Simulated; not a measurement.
**How the smearing shapes the phonons of Os-Ag-Os stack of (100) layers**

Aim: see how the phonons of Os-Ag-Os stack of (100) layers along the first symmetry line respond to the electronic smearing. The first relaxation steps of the session are not shown, so no cell shown is the starting entry, unless a step says so.

Method: DFT PBE, scalar-relativistic, plane waves, PAW; PAW set soft_1.

## 1. The cell after earlier relaxation steps

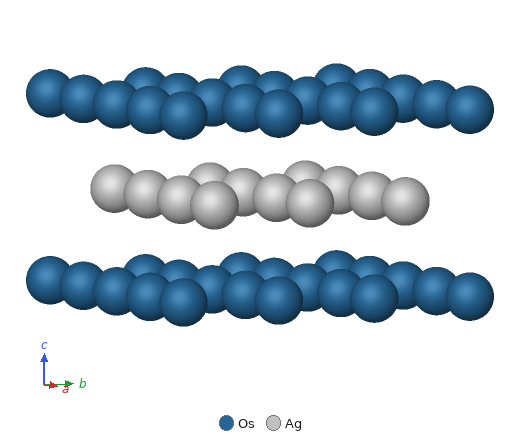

The cell as given, from the side, with the c axis up (osmium blue, silver light grey). 4×3×1 cells are drawn. Some periodic images of atoms are drawn too.

The cell holds 3 atoms: 2 Os and 1 Ag. Its edges and angles: a = 2.546 Å, b = 2.546 Å, c = 31.980 Å, α = 90.0°, β = 90.0°, γ = 90.0°. Vacuum lies along c.

## 2. Relaxing tightly for phonons

Phonons are second derivatives about the minimum, so the remaining forces must be small: the thresholds are tightened. Earlier relaxation steps are not shown.

input.yaml

```yaml
crystal:
  lattice:
    - [2.5463728665, 0.0, 0.0]
    - [0.0, 2.5463728665, 0.0]
    - [0.0, 0.0, 31.9799998756]
  atoms:
    - { symbol: Os, position: [0.0, 0.0, 0.1622141838] }
    - { symbol: Ag, position: [0.5, 0.5, 0.2359287064] }
    - { symbol: Os, position: [0.0, 0.0, 0.3096432289] }
  periodic: [true, true, false]
kpoints:
  mp_grid: { grid: [12, 12, 1] }
hamiltonian:
  xc: pbe
  pseudopotentials: { kind: paw, paw: { folder: soft_1 } }
scf:
  occupations: { method: methfessel_paxton, width: 0.2 }
output:
  forces: true
  stress: true
  eigenvalues: true
  write_density: true
  write_potential: true
  elf: true
  volumetric_format: npy
relax:
  adjacent_minimum: "off"
  f_tol: 0.001
  max_steps: 60
  cell: { stress_2d_tol: 0.002 }
```

Run with:

```sh
dft run input.yaml --threads 4 --pin off --max-ram 12288MiB --backend cpu --events-out ev --progress --plain --runs-dir out
```

Numbers of over 12 decimals in the logs are rounded to 6 here.

What it wrote:

```text
[the first part of the log is left out]
  E_vxc        = -687.426584  (∫ρ·V_xc dr)
  E_paw        = -22050.246226  (= ΣΔE_a)
  E_vpaw       = -999.910798  (= ΣTr[D̂ρ^β])
  E_aug_tail   = 0.001316  (compensation charges beyond the density's cutoff)
  E_ewald      = 104679.898449
  E_smearing   = -0.005097  (= −TS)
  E_closure    = -0.000000  (closes the sum)
  Σ components = -30357.586148   (vs F -30357.586148, Δ=0.00e0)
--- Forces (eV/Å), atoms counted from 1 ---
  atom   1  Os     0.00000000     0.00000000     0.00008160
  atom   2  Ag    -0.00000000     0.00000000     0.00000000
  atom   3  Os     0.00000000     0.00000000    -0.00008160
  max |Σ_I F_I| component: 1.36e-20 eV/Å
--- 2D stress c σ (N/m, compression-positive) ---
        0.001952       0.000000       0.000000
        0.000000       0.001952       0.000000
        0.000000       0.000000       0.000000
  P = ½ c Tr σ = 0.0020 N/m
--- Band table (eV; the first three rows and the last of 28) ---
  k-point 0: bands = ["-98.0793", "-91.9987", "-91.9987", "-61.5210", "-61.3878", "-61.3878", "-51.1882", "-51.1863", "-50.9559", "-50.9559", "-50.9558", "-50.9558", "-14.4871", "-13.5988", "-12.9424", "-12.8785", "-11.4018", "-11.3202", "-10.2748", "-9.5126", "-9.5126", "-8.8416", "-8.6146", "-6.7355", "-5.6065", "-4.8639", "-4.8639", "-4.6656", "-4.6656", "-3.1962", "-3.1917"]
  k-point 1: bands = ["-98.0770", "-91.9936", "-91.9936", "-61.5186", "-61.4126", "-61.3858", "-51.1805", "-51.1788", "-51.0301", "-51.0300", "-50.9497", "-50.9496", "-14.2629", "-13.3590", "-12.8548", "-12.6760", "-11.2033", "-11.1328", "-10.1919", "-9.8828", "-9.4944", "-8.7249", "-8.4977", "-6.9045", "-6.2971", "-4.8473", "-4.8215", "-4.6421", "-3.9938", "-3.4752", "-3.4721"]
  k-point 2: bands = ["-98.0705", "-91.9795", "-91.9795", "-61.5119", "-61.4800", "-61.3803", "-51.2299", "-51.2298", "-51.1592", "-51.1580", "-50.9329", "-50.9328", "-13.6799", "-12.8233", "-12.7047", "-12.0243", "-10.7443", "-10.5194", "-10.4214", "-9.7486", "-9.4451", "-9.0144", "-8.0589", "-7.3391", "-7.2035", "-4.7091", "-4.7002", "-4.5777", "-4.1782", "-4.1586", "-2.9589"]
  k-point 27: bands = ["-98.0091", "-91.8463", "-91.8463", "-61.7115", "-61.7115", "-61.4498", "-51.8757", "-51.8757", "-51.8754", "-51.8754", "-50.9636", "-50.9634", "-13.0300", "-12.3475", "-11.9786", "-11.8005", "-11.8005", "-9.0857", "-8.8411", "-8.8411", "-7.8316", "-7.8316", "-7.4920", "-5.6528", "-5.2173", "-0.7507", "-0.7505", "-0.6125", "-0.6125", "1.9985", "1.9985"]
--- Relaxed structure (5 steps of the walk, 5 accepted, 1 SCFs on fresh bases) ---
  F+E_penalty+E_count = -30357.58614788 eV   max|allowed force component| = 8.160e-5 eV/Å   (the final SCF, on the basis selected at the relaxed cell)
  cell:  # Å, volume = 213.9083 Å³
    - [2.537182, 0, 0.0]
    - [0, 2.537182, 0.0]
    - [0.0, 0.0, 33.229562]
  atoms:
    - { symbol: Os, position: [0, 0, 0.155427] }
    - { symbol: Ag, position: [0.5, 0.5, 0.227057] }
    - { symbol: Os, position: [0, 0, 0.298686] }
```

It took 18 s on 4 threads of Arm Neoverse V2, shared host; peak memory 0.61 GiB; 68 s of CPU time.

The steps of the relaxation:

```csv
step,energy less that of the first step (eV),largest force component (eV/Å),volume (Å³)
1,0.0000,0.0527,215.46
2,-0.0020,0.0686,213.55
3,-0.0033,0.0095,213.73
4,-0.0033,0.0009,213.98
5,-0.0033,0.0001,213.91
6,-0.0031,0.0001,213.91
```

The log counts 1 steps on a newly chosen plane-wave basis, not all of them marked here; energy and pressure can jump at such steps.

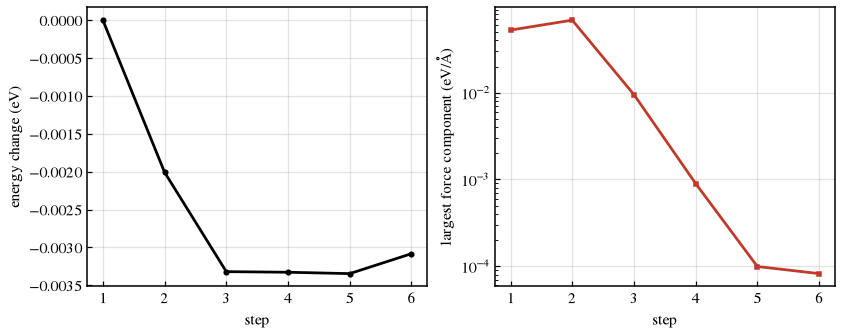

Energy and largest force along the relaxation.

```csv
cell as run,before,after,change
a (Å),2.546,2.537,-0.4 %
b (Å),2.546,2.537,-0.4 %
```

The atoms that moved most (Å, along periodic axes as changes of fractional coordinates times the final cell, across vacuum about the mean position):

| atom | dx | dy | dz | length |
| --- | --- | --- | --- | --- |
| Os3 | 0.000 | 0.000 | 0.023 | 0.023 |
| Os1 | 0.000 | 0.000 | -0.023 | 0.023 |

Final coordinates:

```cif
data_structure
_symmetry_space_group_name_H-M 'P 1'
_symmetry_Int_Tables_number 1
_cell_length_a 2.5372
_cell_length_b 2.5372
_cell_length_c 33.2296
_cell_angle_alpha 90.000
_cell_angle_beta 90.000
_cell_angle_gamma 90.000
_cell_volume 213.91
loop_
_atom_site_label
_atom_site_type_symbol
_atom_site_fract_x
_atom_site_fract_y
_atom_site_fract_z
_atom_site_occupancy
Os1 Os 0.00000 0.00000 0.15543 1
Ag2 Ag 0.50000 0.50000 0.22706 1
Os3 Os 0.00000 0.00000 0.29869 1
```

Numbers from this step:

```
metallic on mesh  : yes
gap on the k-mesh : 0 eV
```

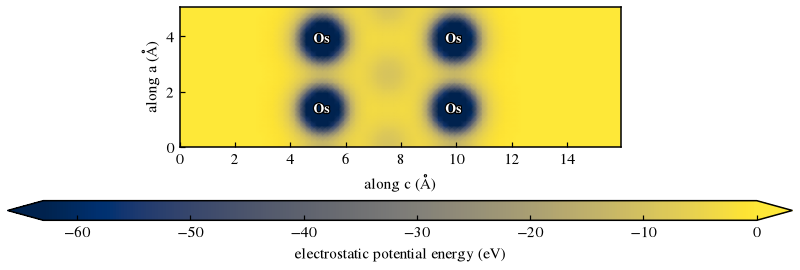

Electrostatic potential energy in the ca plane at fractional y = 0.000, with atoms of Os within 0.2 Å of it. With pseudopotentials it is smooth inside the atoms' cores, unlike the true potential. The map starts off the cell's origin, so that atoms lie inside it. The far vacuum is left out of the map.

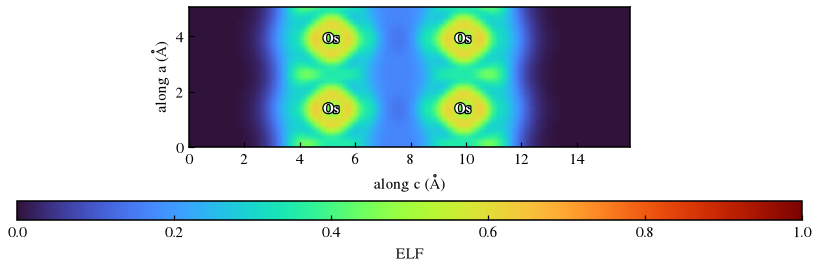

ELF in the ca plane at fractional y = 0.000, with atoms of Os within 0.2 Å of it. It is the smooth field of the valence electrons, not physical close to the nuclei. The map starts off the cell's origin, so that atoms lie inside it. The far vacuum is left out of the map.

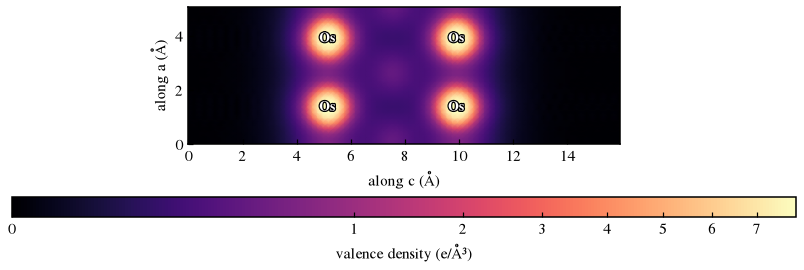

Valence density in the ca plane at fractional y = 0.000, with atoms of Os within 0.2 Å of it. It is the smooth field of the valence electrons, not physical close to the nuclei. The map starts off the cell's origin, so that atoms lie inside it. The colour scale is stretched toward low values. The far vacuum is left out of the map.

The relaxation ends with a largest force component of 8.2e-5 eV/Å.

## 3. Wavevectors along a line: Fermi–Dirac smearing of 0.1 eV

The smearing blurs the Fermi surface that screens the phonons; a Fermi–Dirac width is an electronic temperature.

input.yaml

```yaml
crystal:
  lattice:
    - [2.5371816509, 0.0, 0.0]
    - [0.0, 2.5371816509, 0.0]
    - [0.0, 0.0, 33.2295616879]
  atoms:
    - { symbol: Os, position: [0.0, 0.0, 0.155427225] }
    - { symbol: Ag, position: [0.5, 0.5, 0.2270568619] }
    - { symbol: Os, position: [0.0, 0.0, 0.2986864989] }
  periodic: [true, true, false]
kpoints:
  mp_grid: { grid: [16, 16, 1] }
hamiltonian:
  xc: pbe
  pseudopotentials: { kind: paw, paw: { folder: soft_1 } }
scf:
  occupations: { method: fermi_dirac, width: 0.1 }
output:
  eigenvalues: true
phonons:
  method: dfpt
  qpoints:
    - [0, 0, 0]
    - [0.0, 0.0625, 0.0]
    - [0.0, 0.1875, 0.0]
    - [0.0, 0.3125, 0.0]
    - [0.0, 0.4375, 0.0]
```

What it wrote:

```text
Warning: crystal.symmetry: narrowed to the stabiliser of the run's FFT grids — unitary ops 16 → 8. A phonons.method: dfpt run fills in the rows of the dynamical matrix that it does not solve by its symmetry operations, which is exact only for operations that map its FFT grids onto themselves: filled in by any other, the frequencies could depend on the order in which like atoms are typed, or, by more than the grids' own error, on where the crystal sits among the grids' points. Excluded: 8 operations. The run can therefore solve more perturbations, solve them on more k-points, or both, and cost more. [rest of the remark cut]
[...]
Crystal: 3 atoms, lattice volume = 213.908 Å³
Basis set: ecut = 420 eV, 4159 PW (Γ), exchange–correlation on 36×36×450 points (8 copies of the dense FFT grid, shifted against one another)
Bands: 31, of which v1, the nominal top of the filled ones, is band 26 counted from 1 (25 counted from 0)
Symmetry: 16 space group operations
k-points: 45 of 256 (irreducible under 8 space group operations)
[...]
SCF iter   1: F=—  HF=-30358.802557 eV  |F-HF|=—  |Δ(HF+E_count)|=         —  Δρ=4.71e-2  dr2=1.01e1  ethr=3.10e-3  ⟨swp⟩=15.5  Hψ=11070  notcnv=0
[...]
SCF iter  12: F=-30357.636101 eV  HF=-30357.636101 eV  |F-HF|=3.27e-10  |Δ(HF+E_count)|=  7.79e-10  Δρ=6.01e-8  dr2=6.54e-12  ethr=1.00e-12  ⟨swp⟩=17.3  Hψ=11916  notcnv=0
SCF 1 converged in 12 iterations: F = -30357.636101 eV  dr2 = 6.54e-12
[...]
NSCF: frozen V_eff on 45 k-points
WARN: eigensolver did not converge (k=6): 1 band(s) unlocked after 2 eigensolves, warm-restarted (20 sweeps on the last) at ethr=1.89e-12 eV (storage-precision floor; scheduled 1.00e-12 eV) (lowest unlocked band 30, counted from 0; max residual 1.66e-3 eV among the unlocked bands, 1.66e-3 eV over every band; other slots of this pass that fall short are told together in one closing line; warning suppressed until the next SCF loop or pass starts)
WARN: eigensolver did not converge in 15 slots of this pass, the one above among them; of largest residual over every band (k=34): 1 band(s) unlocked (lowest unlocked band 30, counted from 0; max residual 5.65e-2 eV among the unlocked bands, 5.65e-2 eV over every band); of lowest unlocked band (k=6): band 30
[...]
DFPT response loops at q = (0, 0, 0) (fractional): preconditioner auto → none (partly filled bands, converged f_vac=0.730); β = 0.50; Broyden in place of MSR1
[...]
SCF converged after 12 iterations
Free energy (F): -30357.636101 eV
[...]
Internal energy: -30357.502454 eV  (E = F + TS)
E sigma→0 (E₀):  -30357.569277 eV
Entropy (-TS):   -0.133647 eV (-44.549 meV/atom)
Fermi energy:    -5.738028 eV
[...]
--- Band table (eV; the first three rows and the last of 45) ---
  k-point 0: bands = [... 22 lower, -8.5841, -6.7226, -5.5888, -4.8282, -4.8282, -4.6300, -4.6300, -3.1280, ... 1 higher]
  k-point 1: bands = [... 22 lower, -8.5917, -6.8162, -6.0360, -4.8242, -4.8040, -4.6166, -4.1966, -3.2865, ... 1 higher]
  k-point 2: bands = [... 22 lower, -8.2228, -7.0816, -6.7576, -4.7689, -4.7362, -4.5784, -3.7238, -3.7127, ... 1 higher]
  k-point 44: bands = [... 22 lower, -7.4602, -5.6342, -5.1981, -0.6743, -0.6741, -0.5743, -0.5743, 2.0524, ... 1 higher]
--- Phonons (Γ-DFPT): 6 representative perturbations + reference (Σ response iterations 31) ---
  ASR residual: 1.507e-3 → 0.000e0 eV/Å²; symmetrization residual: 1.066e-5 eV/Å²
  The last average, over the group as it would stand without the narrowing to the FFT grids, took up to 2.647e-7 eV/Å² of the zone centre's force constants
  ASR residual per site (eV/Å²): 1.51e-3 7.03e-5 1.51e-3
  Γ frequencies (cm⁻¹): 0.00 0.00 0.00 27.42 27.42 71.86 71.86 74.22 153.21
  non-analytic LO–TO correction: not included (Born effective charges unavailable; polar crystals: no LO–TO splitting at Γ)
--- Phonons (arbitrary-q DFPT): 5 explicit q-points ---
  q = [0, 0, 0] (of the zone-centre solve; hermiticity 2.94e-6, symmetrization 1.34e-11, taken by the last average 3.65e-8): -0.00 -0.00 0.00 27.42 27.42 71.86 71.86 74.22 153.21
  q = [0, 0.0625, 0] (9 solved perturbations on 144 of 256 k-point pairs; hermiticity 2.84e-6, symmetrization 2.47e-9, taken by the last average 2.89e-7): -13.13 6.29 24.37 39.69 44.88 70.06 73.11 91.25 152.15
[...]
sum rule: each row above includes the acoustic sum rule's correction from the zone centre's row sums; it moved no ω² by more than (1.47 cm⁻¹)²
```

Elapsed: 16 min, on 4 threads; peak memory 2.2 GiB; 62 min of CPU time.

Each wavevector solved by linear response. Table of frequency by |q| along the line; 7 of 9 lines:

```
|q| along the line (Å⁻¹)  mode 1 (cm⁻¹)  mode 2 (cm⁻¹)  mode 3 (cm⁻¹)  mode 4 (cm⁻¹)  mode 5 (cm⁻¹)  mode 6 (cm⁻¹)  mode 7 (cm⁻¹)
                   0.000              0              0              0           27.4           27.4           71.9           71.9
                   0.155          -13.1           6.29           24.4           39.7           44.9           70.1           73.1
                   0.464          -34.5          -9.93           21.5           55.6           72.4           93.3            104
                   0.774          -80.3          -77.7          -3.17           22.4           71.1           76.7           88.1
                   1.083          -89.3          -83.2          -42.1           27.2           53.4           59.3           79.1
```

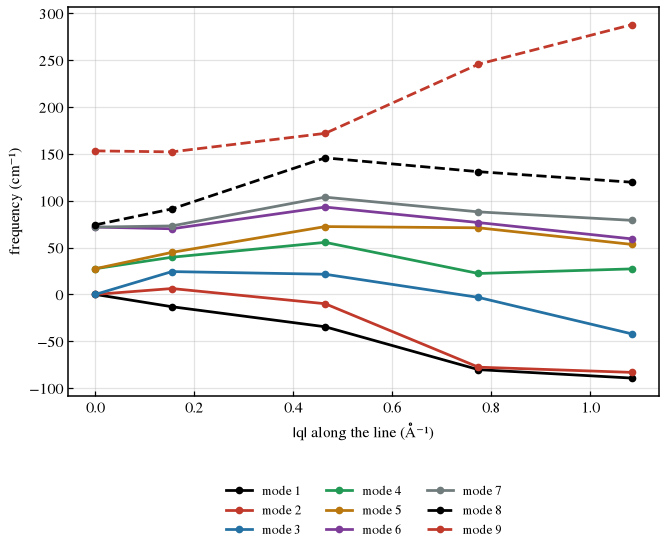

Frequency, plotted against |q| along the line.

(Part 1 of 2 ends here.)

[Logs are printed without paths, hosts, clocks, repeated set-up lines and the standing remarks that a program may print on its own settings, such as how far it seeks lower states.]

[Hosts, paths, dates, database ids (printed as entryN), source tags and the programs' standing remarks are cut or masked in the printed files.]
